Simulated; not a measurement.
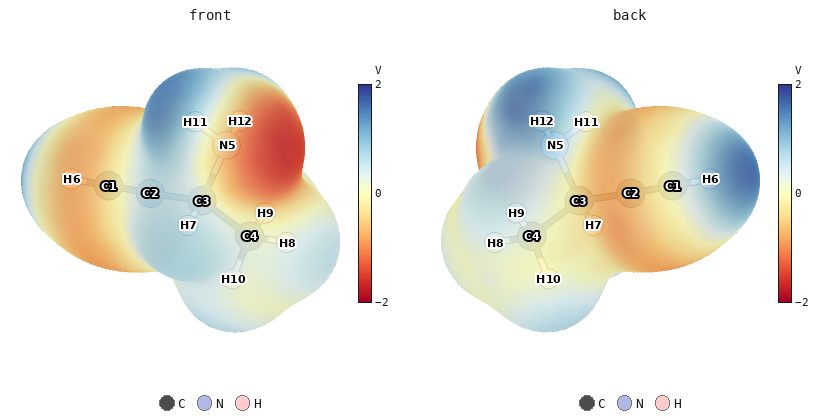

Figure 1: C$_{4}$H$_{7}$N. The electrostatic potential painted on the density surface at 0.002 e/bohr³, seen from the front and from behind; red is negative and blue positive.

Geometry: PBE0-D4/def2-TZVP.

Method: RKS PBE0-D4/def2-TZVPP.

```xyz
12

C    -0.9134    1.9874   -0.9159
C    -0.2859    1.0186   -0.5820
C     0.4480   -0.1893   -0.1888
C     0.5289   -0.3079    1.3268
N    -0.1099   -1.4170   -0.7472
H    -1.4666    2.8471   -1.2118
H     1.4683   -0.0968   -0.5787
H     1.1126   -1.1909    1.5905
H    -0.4720   -0.4096    1.7536
H     0.9927    0.5775    1.7631
H    -0.1627   -1.3439   -1.7564
H    -1.0631   -1.5304   -0.4191
```

Where is the surface potential most negative and most positive?

The most negative region (about −1.6 V, or −37 kcal/mol for a unit charge) lies over N5, the most positive (about +1.6 V, or +37 kcal/mol for a unit charge) over H6. N5 is a likely acceptor of a hydrogen bond.

Time and hardware: the PBE0-D4/def2-TZVPP single point behind this (12 atoms in its input) took 1.9 s on 4 threads of Arm Neoverse V2. Launch command: `dft run in.yaml --threads 4 --pin off --events-out ev --progress --plain --max-ram 10444MiB`. The host was shared, so the time is rough. The program was a development build.
